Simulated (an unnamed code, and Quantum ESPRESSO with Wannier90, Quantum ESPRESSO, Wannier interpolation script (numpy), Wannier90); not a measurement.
# free-standing triangular Mo monolayer, spacing 2.904 A in the unnamed code and in Quantum ESPRESSO with Wannier90

Aim: run one cell of free-standing triangular Mo monolayer, spacing 2.904 A through two programs and see how far the Hall conductivities agree.

Main program and level: unnamed code, and Quantum ESPRESSO with Wannier90; PBE, plane waves, spinors with spin–orbit coupling; Wannier interpolation.

## (1) Set-up

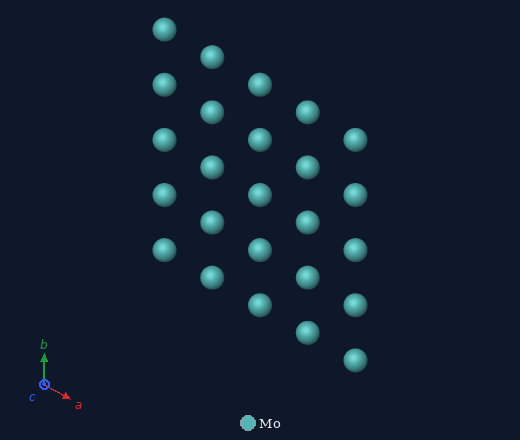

The cell as given, from above (molybdenum teal). 4×4×1 cells are drawn. Some periodic images of atoms are drawn too.

The cell holds 1 atom: 1 Mo. Its edges and angles: a = 2.904 Å, b = 2.904 Å, c = 14.000 Å, α = 90.0°, β = 90.0°, γ = 120.0°. model lattice. Vacuum lies along c.

 

## (2) Self-consistent run, the unnamed code

Without spin–orbit coupling the anomalous Hall conductivity of a collinear magnet vanishes, so the run uses two-component states. It also sets the energy scale for the windows of the Wannier step. With the coupling on, the direction of the moments lowers the symmetry and decides which components may be finite. A path through the zone is solved too, as a test for the model.

Starting order: parallel moments, majority spin along (0.00, 0.00, 1.00).

Contents of input.yaml:

```yaml
crystal:
  lattice:
    - [2.904, 0.0, 0.0]
    - [-1.452, 2.514938, 0.0]
    - [0.0, 0.0, 14.0]
  atoms:
    - { symbol: Mo, position: [0.0, 0.0, 0.5], spin: 1.0, spin_axis: [0.0, 0.0, 1.0] }
kpoints:
  mp_grid: { grid: [8, 8, 1] }
  band_path:
    path:
      - [0.0, 0.0, 0.0]
      - [0.499999983, 2.26e-08, 0.0]
      - [0.333333322, 0.3333333672, 0.0]
      - [0.0, 0.0, 0.0]
    npoints: 15
scf:
  occupations: { method: fermi_dirac, width: 0.05 }
  n_extra_bands: 14
  max_iter: 120
hamiltonian:
  xc: pbe
  pseudopotentials: { kind: nc_fr }
magnetization:
  noncollinear: true
  spin_orbit: true
basis:
  ecutwfc: 870.0
output:
  write_bands: true
  eigenvalues: true
checkpoint:
  write: ck
```

The run is started by

```console
> dft run input.yaml --threads 2 --pin off --max-ram 6144MiB --backend cpu --events-out ev --progress --plain --runs-dir out
```

Numbers of over 12 decimals in the logs are rounded to 6 here.

The log of the run:

```text
Warning: basis.ecutwfc = 870 eV is below the records' recommended 1088.45545 eV, and the density's cutoff is lower with it unless basis.ecutrho_ratio is high enough to keep the records' density cutoff: compare with a run at a higher cutoff
scf.n_extra_bands = 14 over 14 filled bands (N_el = 14.0): the run solves 28 bands
Engine: dft, aarch64-unknown-linux-gnu
Pseudopotentials: kind: nc_fr
[...]
k-point 0: bands = [... 10 lower, -2.0780, -1.7958, -1.0832, -1.0171, -0.8952, -0.8288, 0.0071, 0.1418, ... 10 higher]
  k-point 1: bands = [... 10 lower, -1.8682, -1.5842, -1.3367, -1.2700, -0.7091, -0.6108, -0.5436, -0.4816, ... 10 higher]
  k-point 2: bands = [... 10 lower, -1.7181, -1.6392, -1.5097, -1.4277, -1.2321, -0.9603, 0.6003, 0.6479, ... 10 higher]
  k-point 9: bands = [... 10 lower, -2.0731, -1.9992, -1.0744, -1.0022, -0.7899, -0.7349, -0.1588, 0.1666, ... 10 higher]
[key lines of the parts left out:]
SCF converged after 17 iterations
Magnetization: |M| = 0.1989 μB,  M = (-0.0000, +0.0000, +0.1989) μB
Free energy (F): -1909.106418 eV
Fermi energy:    -0.776259 eV
```

Run time: 37 s. Hardware: 2 threads of Arm Neoverse V1, shared host; peak memory 0.68 GiB; 73 s of CPU time.

Numbers from this step:

| Property | Result |
| --- | --- |
| Fermi energy | -0.7763 eV |
| magnetization | 0.1989 μB |

The largest moment falls to 0.11 μB, under the 0.15 μB that was set as the limit, so the next steps treat the state as non-magnetic and average over time reversal.

The cutoff lies under the one recommended for these potentials, to save time; total energies need not be converged at it.

## (3) Wannier functions

Hall sums need up to millions of k-points, far too many to solve directly. Wannier functions carry the Hamiltonian from a coarse mesh to any point. States in the frozen window are kept exactly on the mesh, and the wide outer window gives the s and p orbitals states to project on.

Trial orbitals: Mo 5s, Mo 5p and Mo 4d (18 spinor functions). The windows are counted from the Fermi energy of the run before: outer to 38.0 eV above it, frozen to 3.0 eV.

input.yaml, the sections that differ from step 2:

```yaml
kpoints:
  mp_grid: { grid: [8, 8, 1] }
checkpoint:
  read: ck
  post_process_only: true
output:
  wannier:
    kmesh: [5, 5, 1]
    projections:
      - { species: Mo, l: s, shell: 5 }
      - { species: Mo, l: p, shell: 5 }
      - { species: Mo, l: d, shell: 4 }
    seedname: w
    disentanglement: { window: [-5.33, 37.22], frozen_window: [-5.33, 2.22] }
# crystal, scf, hamiltonian, magnetization, basis: as in step 2
```

The log of the run:

```text
[...]
Mo: the file doesn't list 5p, so it is added from the neutral free atom
[...]
Crystal: 1 atoms, lattice volume = 102.247 Å³
Basis set: ecut = 870 eV, 5905 PW (Γ)
Bands: 28, of which v1, the nominal top of the filled ones, is band 14 counted from 1 (13 counted from 0)
Symmetry: 12 space group operations + 12 with time reversal
[...]
k-points: 10 of 64 (time reversal used)
[...]
--- Band table (eV; the first three rows and the last of 10) ---
  k-point 0: bands = [... 10 lower, -2.0780, -1.7958, -1.0832, -1.0171, -0.8952, -0.8288, 0.0071, 0.1418, ... 10 higher]
  k-point 1: bands = [... 10 lower, -1.8682, -1.5842, -1.3367, -1.2700, -0.7091, -0.6108, -0.5436, -0.4816, ... 10 higher]
  k-point 2: bands = [... 10 lower, -1.7181, -1.6392, -1.5097, -1.4277, -1.2321, -0.9603, 0.6003, 0.6479, ... 10 higher]
  k-point 9: bands = [... 10 lower, -2.0731, -1.9992, -1.0744, -1.0022, -0.7899, -0.7349, -0.1588, 0.1666, ... 10 higher]
[key lines of the parts left out:]
Magnetization: |M| = 0.1989 μB,  M = (-0.0000, +0.0000, +0.1989) μB
Free energy (F): -1909.106418 eV
Fermi energy:    -0.776259 eV
```

Elapsed: 4.1 min, on 2 threads; peak memory 1.7 GiB; 8 min of CPU time.

The run warns that some states missed the solver's threshold; the test on the path below shows whether that reached the model.

The run wrote the overlaps, projections and energies for the next step.

## (4) Berry-phase sums

The spin Berry curvature peaks sharply where spin–orbit coupling splits states near the Fermi energy, so the sum is repeated on finer meshes, and a temperature smooths the occupation step.

A script picks the subspace from the projections, lowers the spread by a short descent, and takes spin and orbital operators from the orthonormalised projections. Pairs of states closer than 0.02 eV are damped in the spin and orbital sums (the key broadening serves the optics alone). Meshes are rounded to multiples of the Wannier mesh, and the results are averaged over the point group, which imposes its zeros and equalities. The tops of the windows are set anew from the energies on the Wannier mesh. The cell holds 14.0 Å along the normal, vacuum included. Logs give S/cm of that cell; tables and results give the sheet's conductance, and components with a current or field along the normal have no meaning. The axis is that of the majority spin, which the programs print as a positive magnetization.

Contents of berry.in:

```
seed = w
model = projections
fermi_energy = -0.77626
temperature = 300
threads = 2
electrons = 6
meshes = 65 65 1  140 140 1  210 210 1
reduce_mesh = true
outer_window = -5.33 37.04
frozen_window = -5.33 2.22
subspace_iterations = 15
spread_steps = 150
start = atomic
broadening = 0.1
bands_file = bands.tsv
path = 0 0 0  0.49999998 2.26e-08 0  0.33333332 0.33333337 0  0 0 0
check_window = 1.5
```

The run is started by

```console
> python berry.py berry.in
```

The log of the run:

```text
Wannier interpolation of Berry-phase quantities

 bands 140, functions 18, k-points 25 (5 5 1), neighbours 8
 states in the outer window: 106 to 131; frozen: 10 to 14
 subspace: Omega_I = 17.6536 A^2 after 15 iterations; least singular value of the projections 4.62e-02; spread descent 150 steps; share on the trial orbitals 0.9311
 total spread 24.5117 A^2
   n      centre (A)                     spread (A^2)
   1   -0.2569   -0.0319    5.9785     1.3329
   2    0.0293   -0.2522    8.0280     1.3481
   3   -0.2393   -0.0234    8.0333     1.3311
   4    0.0231   -0.2262    5.9583     1.3470
   5    0.7410   -0.0194    6.9070     1.5741
   6   -0.1169   -0.0041    7.1320     2.2631
[...]
sums are averaged over 48 operations of the point group (24 with time reversal)
 Fermi level of the model for 6 electrons at 300 K: -0.7823 eV (-6 meV from the typed one)

 bands on the path within 1.5 eV of the Fermi level: miss against the run's own, r.m.s. 23.4 meV, largest 162 meV (678 levels)
 model ready after 5 s

 anomalous Hall conductivity at the Fermi level (S/cm)
   mesh            T = 0: yz          zx          xy    |  T: yz          zx          xy       seconds   points summed
   65   65    1          0.0         0.0         0.0  |         0.0         0.0         0.0       1.4      4225
  140  140    1          0.0         0.0         0.0  |         0.0         0.0         0.0       0.7      2000
  210  210    1          0.0         0.0         0.0  |         0.0         0.0         0.0       1.4      4225
 mesh 65 65 1: spin Hall z:xy x:yz y:zx    -155.3       3.0     -15.3; orbital    1327.8    -264.5     876.5; Nernst   0.000   0.000   0.000
 mesh 140 140 1: spin Hall z:xy x:yz y:zx    -135.4       2.9     -12.8; orbital    1349.3    -264.4     942.1; Nernst   0.000   0.000   0.000
 mesh 210 210 1: spin Hall z:xy x:yz y:zx    -125.6       3.0     -12.4; orbital    1354.1    -264.5     951.1; Nernst   0.000   0.000   0.000
 largest part removed by the averaging on the shifted mesh 65 65 1 (noise of model and mesh): ahc 93, shc 75, ohc 207

 at the Fermi level, T = 300 K: states below 6.000, density of states 2.379 /eV a cell
[...]
plasma energies xx yy zz (eV):    5.118    5.118    0.000
[...]
spin Hall conductivity ((hbar/e) S/cm); rows current, columns field
   x         0.0        0.0        0.0
             0.0        0.0        3.0
             0.0       12.4        0.0
   y         0.0        0.0       -3.0
             0.0        0.0        0.0
           -12.4        0.0        0.0
   z         0.0     -125.6        0.0
           125.6        0.0        0.0
             0.0        0.0        0.0
 orbital (atom-centred) Hall conductivity ((hbar/e) S/cm); rows current, columns field
   x         0.0        0.0        0.0
             0.0        0.0     -264.5
             0.0     -951.1        0.0
   y         0.0        0.0      264.5
             0.0        0.0        0.0
           951.1        0.0        0.0
   z         0.0     1354.1        0.0
         -1354.1        0.0        0.0
             0.0        0.0        0.0
[...]
done after 8 s
```

Wall time 8.6 s (2 threads); peak memory 0.34 GiB; 12 s of CPU time.

The model follows the run's bands within 1.5 eV of the Fermi energy to 23 meV r.m.s. and 162 meV at worst, inside the 50 and 400 meV that were set as limits.

On the meshes from coarse to fine the spin Hall component z:xy at 300 K reads -0.561, -0.489 and -0.454 (hbar/e) e²/h. The last step changes it by about 8 %.

T = 300 K, mesh [210, 210, 1]. Table of spin Hall conductivity, z:xy by shift of the Fermi energy, zero at the neutral filling:

```csv
shift of the Fermi energy (eV),"spin Hall conductivity, z:xy ((hbar/e) e²/h)"
-1.50,-0.862
-1.25,0.516
-1.00,0.252
-0.75,-0.262
-0.50,-0.503
-0.25,-1.09
0.00,-0.454
0.25,-0.137
0.50,0.339
0.75,-0.242
1.00,-0.108
1.25,-0.263
1.50,0.027
```

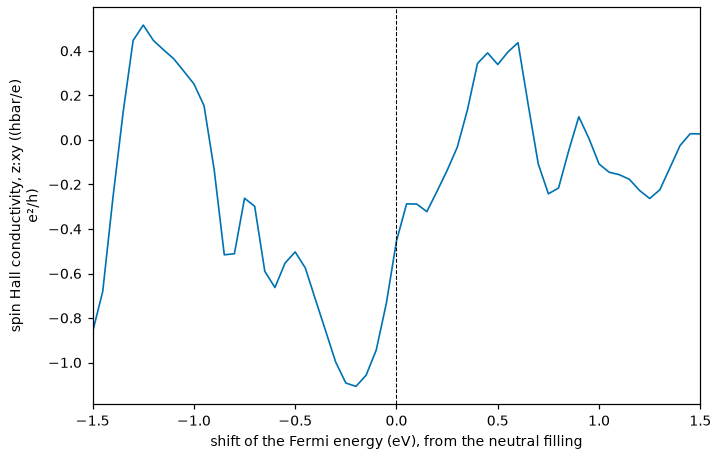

Spin Hall conductivity, z:xy against shift of the Fermi energy.

## (5) Self-consistent run, Quantum ESPRESSO

The second program starts from the same cell and the same pattern of moments (typed as fractions of the valence charge, somewhat larger).

Starting order: parallel moments, majority spin along (0.00, 0.00, 1.00).

Contents of scf.in:

```
&control
  calculation = 'scf', prefix = 'w', outdir = './tmp', pseudo_dir = './pseudo'
/
&system
  ibrav = 0, nat = 1, ntyp = 1
  ecutwfc = 68
  occupations = 'smearing', smearing = 'fd', degauss = 0.003675
  nbnd = 29
  noncolin = .true., lspinorb = .true.
  starting_magnetization(1) = 0.107, angle1(1) = 0.0000, angle2(1) = 0.0000
/
&electrons
  conv_thr = 1e-09, mixing_beta = 0.4, mixing_mode = 'plain', electron_maxstep = 100
/
CELL_PARAMETERS angstrom
 2.90400000 0.00000000 0.00000000
 -1.45200000 2.51493800 0.00000000
 0.00000000 0.00000000 14.00000000
ATOMIC_SPECIES
 Mo 1.0 Mo.upf
ATOMIC_POSITIONS crystal
 Mo 0.00000000 0.00000000 0.50000000
K_POINTS automatic
 8 8 1 0 0 0
```

The run is started by

```console
> OMP_NUM_THREADS=1 mpirun -n 2 pw.x -nk 2 -in scf.in > scf.out
```

The log of the run:

```text
[excerpt: banner, timings and solver notes left out]
Program PWSCF v.7.5 starts
     bravais-lattice index     =            0
     lattice parameter (alat)  =       5.4878  a.u.
     unit-cell volume          =     689.9991 (a.u.)^3
     number of atoms/cell      =            1
     number of atomic types    =            1
     number of electrons       =        14.00
     number of Kohn-Sham states=           29
[...]
Called by *egterg:
     Called by h_psi:
     General routines
     Parallel routines
=------------------------------------------------------------------------------=
   JOB DONE.
=------------------------------------------------------------------------------=
=------------------------------------------------------------------------------=
   JOB DONE.
=------------------------------------------------------------------------------=
[key lines of the parts left out:]
total magnetization       =    -0.00    -0.00     0.20 Bohr mag/cell
!    total energy              =    -140.31800551 Ry
the Fermi energy is    -0.7757 ev
convergence has been achieved in  16 iterations
```

Numbers from this step:

| Quantity | Value |
| --- | --- |
| Fermi energy | -0.7757 eV |
| magnetization | 0, 0, 0.2 μB |
| absolute magnetization | 0.2 μB |

The largest moment falls to 0.13 μB, under the 0.15 μB that was set as the limit, so the next steps treat the state as non-magnetic and average over time reversal.

## (6) States on the Wannier mesh

This interface needs every point of a uniform mesh, without symmetry, and many empty states for the outer window.

Contents of nscf.in:

```
&control
  calculation = 'nscf', prefix = 'w', outdir = './tmp', pseudo_dir = './pseudo', verbosity = 'low'
/
&system
  ibrav = 0, nat = 1, ntyp = 1
  ecutwfc = 68
  occupations = 'smearing', smearing = 'fd', degauss = 0.003675
  nbnd = 89
  noncolin = .true., lspinorb = .true.
  starting_magnetization(1) = 0.107, angle1(1) = 0.0000, angle2(1) = 0.0000
  nosym = .true., noinv = .true.
/
&electrons
  conv_thr = 1e-09, mixing_beta = 0.4, mixing_mode = 'plain', electron_maxstep = 100, diago_full_acc = .true.
/
CELL_PARAMETERS angstrom
 2.90400000 0.00000000 0.00000000
 -1.45200000 2.51493800 0.00000000
 0.00000000 0.00000000 14.00000000
ATOMIC_SPECIES
 Mo 1.0 Mo.upf
ATOMIC_POSITIONS crystal
 Mo 0.00000000 0.00000000 0.50000000
K_POINTS crystal
25
 0.0000000000 0.0000000000 0.0000000000 0.04000000
 0.0000000000 0.2000000000 0.0000000000 0.04000000
 0.0000000000 0.4000000000 0.0000000000 0.04000000
 ... (the rest of the uniform mesh)
```

The run is started by

```console
> OMP_NUM_THREADS=1 mpirun -n 2 pw.x -nk 2 -in nscf.in > nscf.out
```

The log of the run:

```text
[excerpt: banner, timings and solver notes left out]
[banner, memory and clock lines left out]
     bravais-lattice index     =            0
     lattice parameter (alat)  =       5.4878  a.u.
     unit-cell volume          =     689.9991 (a.u.)^3
     number of atoms/cell      =            1
     number of atomic types    =            1
     number of electrons       =        14.00
     number of Kohn-Sham states=           89
     kinetic-energy cutoff     =      68.0000  Ry
     charge density cutoff     =     272.0000  Ry
[...]
20.0485  20.0785  20.4020  20.4610  20.5337  20.6127  21.1753  21.2643
    21.9555  22.0273  22.7990  22.8786  23.0872  23.1403  24.4055  24.4685
    25.2645  25.3558  25.4068  25.5109  25.7010  25.7419  26.7851  26.8587
    27.2827  27.3893  28.0632  28.1635  28.6469  28.7458  29.8048  29.8755
    30.2248
     the Fermi energy is    -0.6759 ev
     (compare with:    -0.7757 eV, computed in scf)
     XML data file, pseudopotentials, collected wavefunctions
```

## (7) Overlaps, projections and spin matrices

Overlaps between neighbouring points give spreads and the position operator; the spin matrices serve the spin current.

Contents of pw2wan.in:

```
&inputpp
  outdir = './tmp', prefix = 'w', seedname = 'w'
  write_mmn = .true., write_amn = .true., write_spn = .true., spn_formatted = .true.
/
```

The run is started by

```console
> OMP_NUM_THREADS=1 mpirun -n 2 pw2wannier90.x -in pw2wan.in > pw2wannier90.out
```

The log of the run:

```text
[excerpt: banner, timings and solver notes left out]
[banner, memory and clock lines left out]
     Reading nscf_save data
     ./tmp/w.save/
     IMPORTANT: XC functional enforced from input :
     Exchange-correlation= PBE
                           (   1   4   3   4   0   0   0)
     Any further DFT definition will be discarded
     Please, verify this is what you really want
     Reading collected, re-writing distributed wavefunctions
      Spin CASE ( non-collinear )
  Wannier mode is: standalone
  -----------------
  *** Reading nnkp
  -----------------
[...]
0.000000    0.000000    2.410468  1  1  1    1.000000
[... cut ...]
  *** Compute  A projections
  Number of local k points =       25
  AMN calculated
  ---------------
  *** Compute  M
  ---------------
  Number of local k points =       25
  MMN calculated
  ------------------
  *** Compute  Spin
  ------------------
  Number of local k points =       25
  SPIN calculated
  *** Orbital terms are not computed
  *** SHC terms are not computed
  ----------------
  *** Write bands
  ----------------
  *** Plot info is not printed
  *** Parity info is not printed
  ------------
  *** Stop pp
  ------------
     Internal routines:
     Internal routines:
```

## (8) Wannier90

The subspace is chosen for smoothness across the zone with the frozen states kept; with no localisation steps the functions are the projections of the trial orbitals on that subspace.

Contents of w.win:

```
num_wann = 18
num_bands = 81
exclude_bands = 1-8
dis_win_max = 28.96
dis_froz_max = 2.22
dis_num_iter = 100
dis_conv_tol = 1e-7
dis_mix_ratio = 0.8
num_iter = 0
conv_tol = 1e-6
conv_window = 4
num_print_cycles = 50
guiding_centres = true
spinors = true
spn_formatted = true
write_u_matrices = true
begin projections
f=0.000000,0.000000,0.500000:s;p;d
end projections
begin unit_cell_cart
ang
 2.90400000 0.00000000 0.00000000
 -1.45200000 2.51493800 0.00000000
 0.00000000 0.00000000 14.00000000
end unit_cell_cart
begin atoms_frac
Mo 0.00000000 0.00000000 0.50000000
end atoms_frac
mp_grid = 5 5 1
begin kpoints
 0.0000000000 0.0000000000 0.0000000000
 0.0000000000 0.2000000000 0.0000000000
 0.0000000000 0.4000000000 0.0000000000
 ... (the rest of the uniform mesh)
end kpoints
```

The run is started by

```console
> OMP_NUM_THREADS=1 mpirun -n 2 wannier90.x w > wannier90.out
```

The log of the run:

```text
[excerpt: banners, tables of k-points and intermediate centres left out]
                                    SYSTEM
                                    ------
                              Lattice Vectors (Ang)
                    a_1     2.904000   0.000000   0.000000
                    a_2    -1.452000   2.514938   0.000000
                    a_3     0.000000   0.000000  14.000000
                   Unit Cell Volume:     102.24732  (Ang^3)
                        Reciprocal-Space Vectors (Ang^-1)
                    b_1     2.163631   1.249173  -0.000000
[...]
 All done: wannier90 exiting
```

Wannier90's subspace iteration was stopped at its cap, which is common practice; the check of the interpolation is the first test of the model.

Read from the output:

```yaml
gauge_invariant_spread: 19.11 Å²
diagonal_spread: 4.00e-4 Å²
off_diagonal_spread: 13.01 Å²
total_spread: 32.12 Å²
```

Interpolated by postw90 (geninterp) along a path through the zone, the model misses the run's bands near the Fermi energy by 20 meV r.m.s. (150 meV at most).

(Continued in part 2 of 2.)

[Logs and program files are shortened in this print: banners, set-up blocks, solver, clock and traceback lines can be left out without a mark of their own.]

[Logs are printed without paths, hosts, clocks, repeated set-up lines and the standing remarks that a program may print on its own settings, such as how far it seeks lower states.]

[Hosts, paths, dates, database ids (printed as entryN), source tags and the programs' standing remarks are cut or masked in the printed files.]

[Where a cell is said to come from a database of computed structures, the database is the Materials Project.]

[Lattice constants of own cells that a recipe calls measured were typed without a cited source.]
